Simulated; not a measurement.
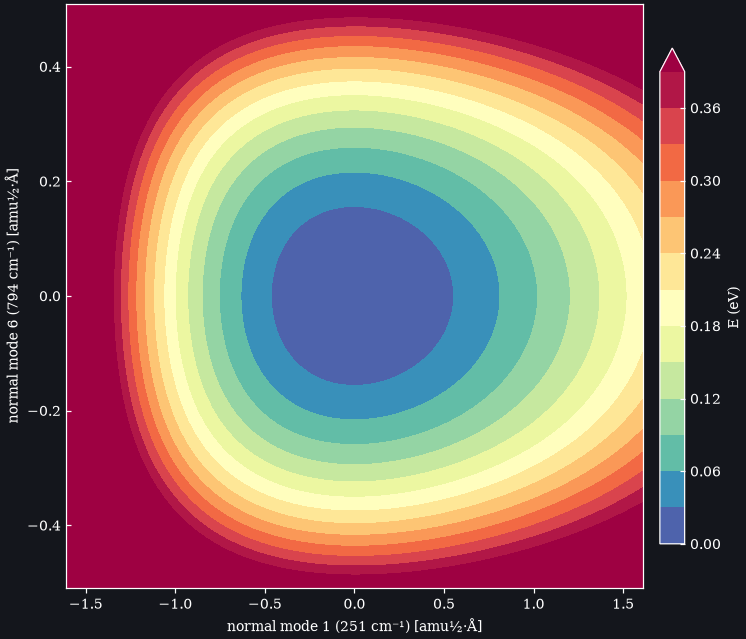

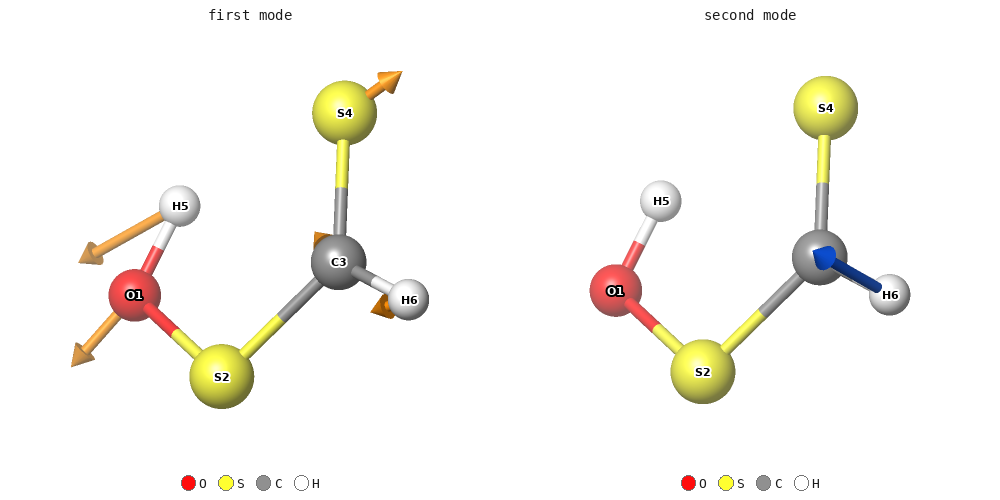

Energy landscape of CH₂OS₂, SMILES OSC=S. Coordinates scanned: (1) normal mode 1 (251 cm⁻¹); (2) normal mode 6 (794 cm⁻¹). Nothing is relaxed (straight displacements along the two mass-weighted modes). Grid: 9 × 9 points; 45 points were computed and 36 follow by symmetry. Points are written as (first, second). Energies are in eV, from the lowest grid point. The calculation used RKS r2SCAN-D4/def2-SVP.

In the figure: filled contours, one colour for all values above the top of the scale. Between grid points the surface is interpolated. The second picture is the structure at the lowest point

What does the map say about the system?

The lowest grid point is at (0.00 amu½·Å, 0.000 amu½·Å). It is the only kind of minimum in the scanned range. The highest grid point, (−1.61 amu½·Å, −0.509 amu½·Å), lies 1.09 eV above the lowest.

Time for the 45 points that were run: 8.5 min on 1 thread of Arm Neoverse V2, with other jobs on the host.
